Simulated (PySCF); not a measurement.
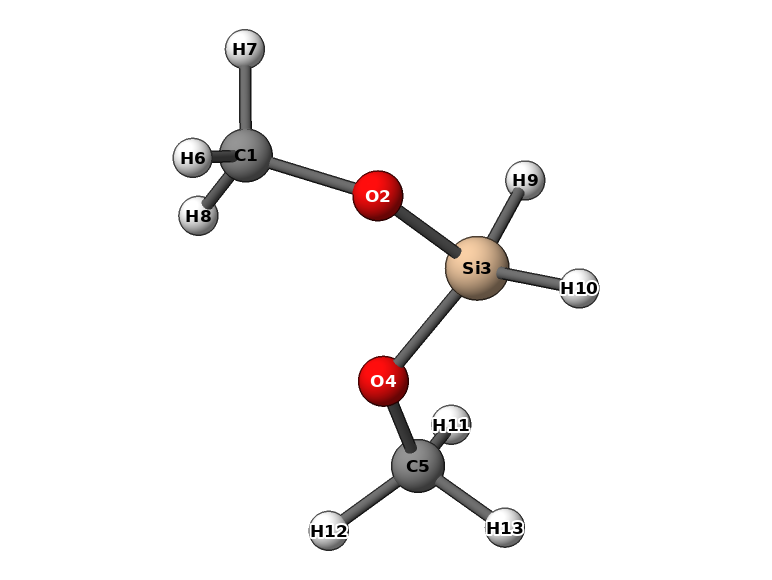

The questions are on IAO charges. Geometry: a distorted geometry made from a computed GFN2-xTB structure, not a minimum. Properties computed with PBE0/pcSseg-1, gas phase (PySCF 2.14.0).

Give the IAO charges atom by atom.

```
atom  value (e)
  C1      −0.18
  O2      −0.66
 Si3       1.21
  O4      −0.62
  C5      −0.18
  H6       0.15
  H7       0.12
  H8       0.14
  H9      −0.19
 H10      −0.16
 H11       0.13
 H12       0.14
 H13       0.10
```

The PBE0/pcSseg-1 NMR shielding run behind this (13 atoms in its input) needed 13 s on one thread (processor not recorded).
